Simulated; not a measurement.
# AsH3 (triplet): trial inputs and their diagnosis

2 inputs are run for AsH3 (triplet) as typed; the log has to tell whether the result can be used and what must change.

Computed with an electronic-structure code, Gaussian basis. Level: the settings change from run to run.

21 further runs of the same task are left out: 7 for a known fault of the program, 5 that didn't finish, 9 set aside as unsound or not needed. Runs told in other sessions of the task aren't counted.

### 1 The system

The geometry is a PBE0/def2-TZVPD stationary point (not a proven minimum) of the parent state, kept for this charge and spin. No spin-orbit coupling is included. The filled d shell of As may be among the frozen orbitals whatever the setting's name suggests.

4 atoms, charge 0, spin multiplicity 3.

Atoms are counted from 1 here; the program's logs count them from 0.

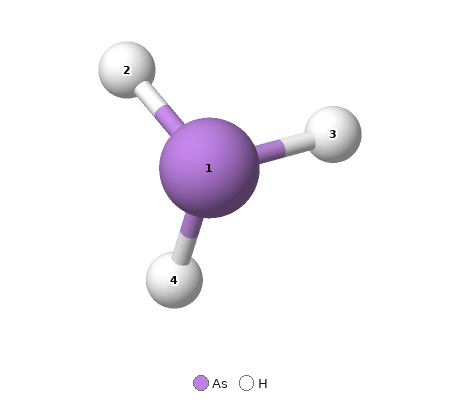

The geometry (arsenic purple, hydrogen white); atoms are numbered from 1 in the order of the file.

### 2 Input 1

in.yaml reads:

```yaml
crystal:
  periodic: [false, false, false]
  atoms:
    - {symbol: As, position_ang: [0.000876, 0.001210, -0.032186]}
    - {symbol: H, position_ang: [1.290149, -0.018626, 0.833597]}
    - {symbol: H, position_ang: [-0.688608, 1.100075, 0.821809]}
    - {symbol: H, position_ang: [-0.666628, -1.171365, 0.737039]}
basis:
  gaussian: {orbitals: def2-TZVP}
magnetization: {spin_polarized: false, initial_magnetization: 3}
correlation: {method: bccd_t, electrons: outside_noble_gas}
accuracy: high
scf: {omitted_lower_state_checks: [cluster_reference]}
```

Launch:

```
$ dft run in.yaml --threads 1 --pin off --events-out ev --progress --plain --max-ram 2393MiB
```

What it wrote:

```text
Error: a molecule whose nuclei and cores have a total charge of 36 cannot have a net charge of 0 together with 3 unpaired electrons
```

It took 0.03 s on 1 thread of Arm Neoverse V1, shared host.

Diagnosis: The run was refused. The number of unpaired electrons doesn't fit the electron count. To mend it, make charge and initial_magnetization agree.

### 3 Input 2

in.yaml reads:

```yaml
crystal:
  periodic: [false, false, false]
  atoms:
    - {symbol: As, position_ang: [0.000876, 0.001210, -0.032186]}
    - {symbol: H, position_ang: [1.290149, -0.018626, 0.833597]}
    - {symbol: H, position_ang: [-0.688608, 1.100075, 0.821809]}
    - {symbol: H, position_ang: [-0.666628, -1.171365, 0.737039]}
basis:
  gaussian: {orbitals: 6-31G}
magnetization: {spin_polarized: false, initial_magnetization: 2}
correlation: {method: sc_nevpt2, electrons: outside_noble_gas, active_space: {window: {electrons: 4, orbitals: 4}, places: [1, 2]}}
```

Launched as before.

What it wrote:

```text
Error: invalid value for `correlation.active_space`: name one of window, places and ras
```

It took 0.03 s on 1 thread of Arm Neoverse V1, shared host.

**Diagnosis.** The run was refused. The active space is defined twice. To mend it, keep one definition.

### 4 Summary

```tsv
input	level	ended	cause	time
1	BCCD(T) on ROHF/def2-TZVP	refused	the number of unpaired electrons doesn't fit the electron count	0.03 s
2	NEVPT2(4,4)/6-31G	refused	the active space is defined twice	0.03 s
```

2 refused.
